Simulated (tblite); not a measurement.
# Frequency calculation, with input and output: C5H12O3Si

The run: frequency calculation of C5H12O3Si (vinyltrimethoxysilane), SMILES C=C[Si](OC)(OC)OC. Method and program: GFN2-xTB harmonic vibrations, gas phase (tblite 0.8.0).

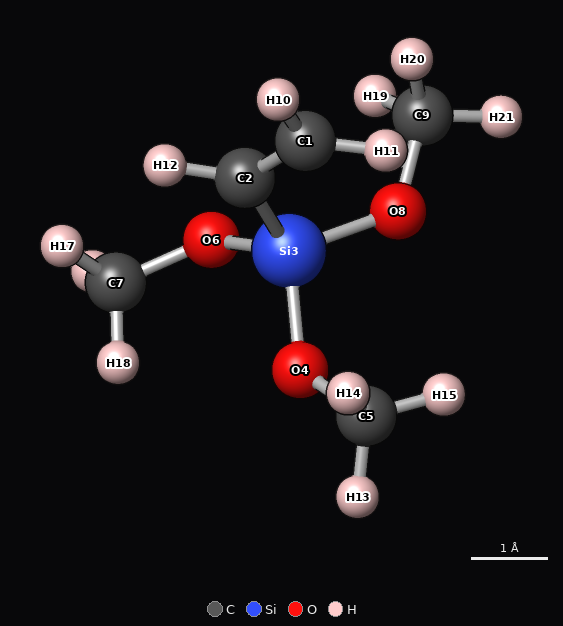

Fig. 1: The structure as given in the input (ball-and-stick view, seen at a tilt; atoms are numbered from 1 in the order of the input). Bond lengths as drawn: C–C 1.33 Å, C–H 1.08 to 1.09 Å, C–O 1.40 Å, C–Si 1.90 Å and O–Si 1.62 to 1.63 Å.

## Results in brief

| quantity | value |
| --- | --- |
| outcome | converged |
| total energy | −838.8841 eV |
| zero-point energy | 104.1900 kcal/mol |
| hardware | 1 CPU thread, shared host |
| wall time | 0.97 s |
| peak memory | 0.2 GiB |

## The input
```
{"job": {"kind": "ir", "xc": "GFN2-xTB", "basis": "xTB"}, "charge": 0, "multiplicity": 1}
C      0.400106     0.129982     2.533082
C      0.095700    -0.659252     1.513190
Si    -0.073435    -0.072343    -0.283677
O      1.354287    -0.082710    -1.060295
C      2.488499     0.682932    -0.761056
O     -1.086707    -1.012573    -1.132978
C     -0.881575    -2.317875    -1.595208
O     -0.643877     1.446375    -0.354769
C     -1.888755     1.908281     0.090495
H      0.488079    -0.231839     3.546911
H      0.573666     1.185503     2.394654
H     -0.063947    -1.710922     1.725933
H      3.236076     0.479541    -1.528371
H      2.887342     0.410664     0.219364
H      2.244294     1.746109    -0.760285
H     -1.688212    -2.553041    -2.290317
H     -0.902212    -3.026914    -0.764307
H      0.077938    -2.399235    -2.106920
H     -2.697266     1.355193    -0.389501
H     -1.976048     1.791480     1.173405
H     -1.961794     2.964529    -0.170294
```

The first line tells a small driver script what to run in tblite; the rest is the geometry in Å.

Run as:
```bash
OMP_NUM_THREADS=1 python <driver script> task.json out
```

## Output
```
mode    cm-1     km/mol
  1      45.5      0.44
  2      56.6      2.39
  3      59.5      2.15
  4      78.9      7.08
  5      86.1      1.12
  6      99.8      2.58
  7     105.4      0.74
  8     106.1      0.25
  9     117.7      1.37
 10     180.2      0.99
 11     205.5      1.72
 12     208.4      1.10
 13     284.0     39.33
 14     318.2     45.46
 15     342.7     18.22
 16     404.3     31.31
 17     517.6     30.61
 18     618.2      4.01
 19     766.1    215.80
 20     811.9    169.60
 21     814.2    151.52
 22     925.4     11.88
 23    1014.1      5.08
 24    1040.0     13.69
 25    1129.3     99.40
 26    1131.5     34.87
 27    1132.9     35.94
 28    1135.5    161.16
 29    1137.3    189.81
 30    1141.5      2.35
 31    1153.7    101.58
 32    1154.6    134.72
 33    1162.2     56.79
 34    1285.2      6.80
 35    1405.9      0.04
 36    1409.4      0.88
 37    1409.4      1.11
 38    1421.1      1.72
 39    1474.2      2.19
 40    1474.7      3.60
 41    1476.4      3.98
 42    1484.2      3.92
 43    1486.2      3.52
 44    1487.2      2.58
 45    1672.1     21.13
 46    2944.9     28.32
 47    2947.3     19.59
 48    2948.3     72.13
 49    2972.9     15.73
 50    2973.5     43.98
 51    2977.7     35.69
 52    2986.0     36.03
 53    2986.6     33.55
 54    2986.9     19.56
 55    3021.2     43.39
 56    3068.4     45.49
 57    3097.4     51.41
ZPE 435.932  H(298)-E 474.957  G(298)-E 332.322 kJ/mol  S 478.40 J/(mol K)
```

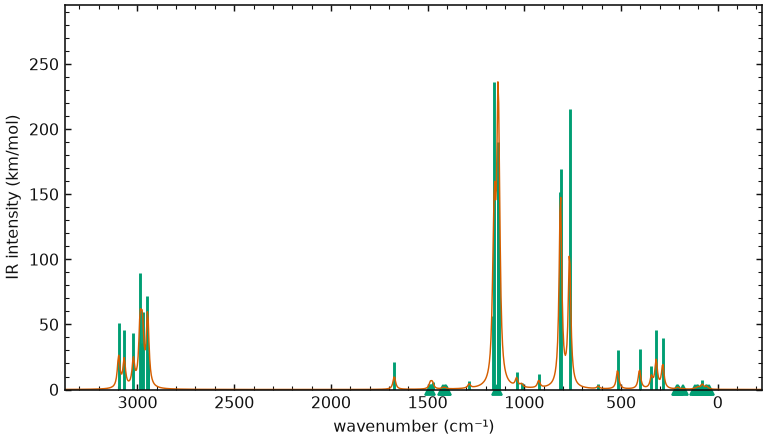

Fig. 2: Harmonic infrared spectrum, unscaled: sticks (degenerate modes added up, dark ones marked on the axis) with a Lorentzian envelope of 16 cm⁻¹ full width, scaled to the tallest stick. 57 modes from 46 to 3097 cm⁻¹, none imaginary. The strongest line is at 1154 cm⁻¹ (236 km/mol).

Hardware used: one thread of Intel Xeon Platinum 8488C. The machine was shared with other jobs.
